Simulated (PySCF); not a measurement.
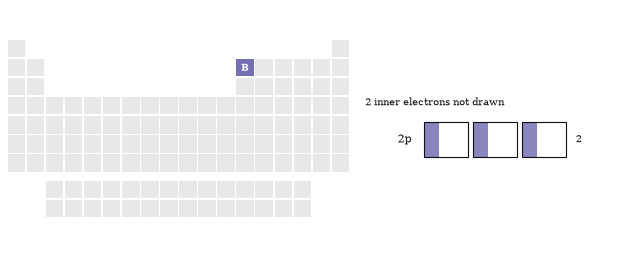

**Figure 1.** Left, the place of boron in the periodic table; right, the outer shells of the nominal configuration: a box for each of the 2l + 1 orbitals, shaded by the share of the shell that is filled, with the electron count at the right.

# Atomic calculation, with input and output: B⁺

System: B⁺, configuration 1s2 2p2, multiplicity 3.
Method: unrestricted HF, aug-cc-pVDZ, non-relativistic, point nucleus (PySCF).

**Input file**
```python
from pyscf import gto, scf, dft, mp, cc
import basis_set_exchange as bse
mol = gto.M(atom="B 0 0 0", charge=1, spin=2, symmetry="D2h",
            basis=gto.basis.parse(bse.get_basis("aug-cc-pVDZ", elements=["B"], fmt="nwchem")))
mf = scf.UHF(mol)
mf.irrep_nelec = {'Ag': (1, 1), 'B1u': (1, 0), 'B2u': (1, 0)}
mf.kernel()
```

The script is an equivalent of what the driver set up; the driver started from orbitals of its own, so the log can be shorter than this script's would be, and it computed the properties (radii, ⟨L²⟩, response) afterwards. It held the occupations shell by shell, which the script's counts by irreducible representation don't always enforce.

**The program's output (extracts)**
```
damping factor = 0
level_shift factor = 0
DIIS = <class 'pyscf.scf.diis.CDIIS'>
diis_start_cycle = 1
diis_space = 10
diis_damp = 0
SCF conv_tol = 1e-09
SCF conv_tol_grad = None
number electrons alpha = 3  beta = 1
cycle= 1 E= -23.8303790744816  delta_E= -2.25e-05  |g|= 0.000794  |ddm|= 0.00244
cycle= 2 E= -23.8303791509957  delta_E= -7.65e-08  |g|= 4.68e-05  |ddm|= 0.000187
cycle= 3 E= -23.8303791513159  delta_E= -3.2e-10  |g|= 1.61e-06  |ddm|= 4.23e-05
converged SCF energy = -23.8303791513159  <S^2> = 2.0000616  2S+1 = 3.0000411
```

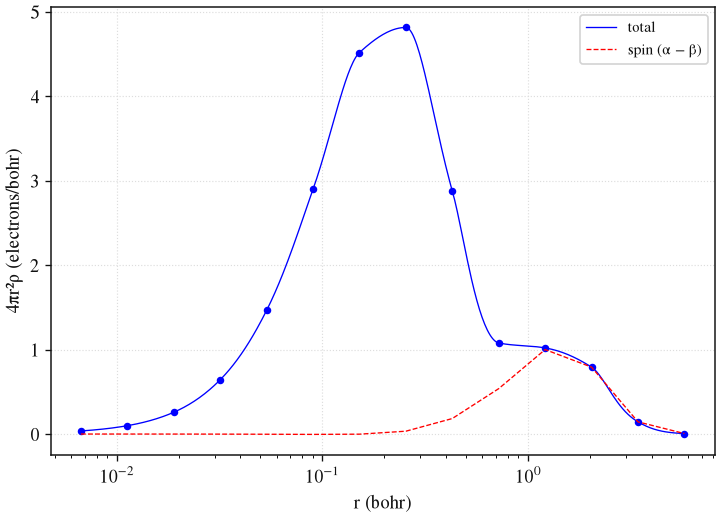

**Figure 2.** Spherically averaged radial density 4πr²ρ of the mean field and its spin part; markers are the stored points, which are sparse, and the line is a monotone interpolation between them. The largest stored value is 4.81 electrons/bohr at r = 0.26 bohr. Root-mean-square radii of the shells: 1s 0.380, 2p 2.03 bohr.

**Summary**

```tsv
quantity	value
outcome	converged
total energy	−23.830379 hartree
kinetic energy	23.824855 hartree
−E/T (1 by the virial theorem at the basis-set limit)	1.0002
⟨S²⟩	2.000
⟨L²⟩	2.00
SCF iterations	3
hardware	1 CPU thread, shared host
```

**Remarks**

This is not the ground configuration of the species.
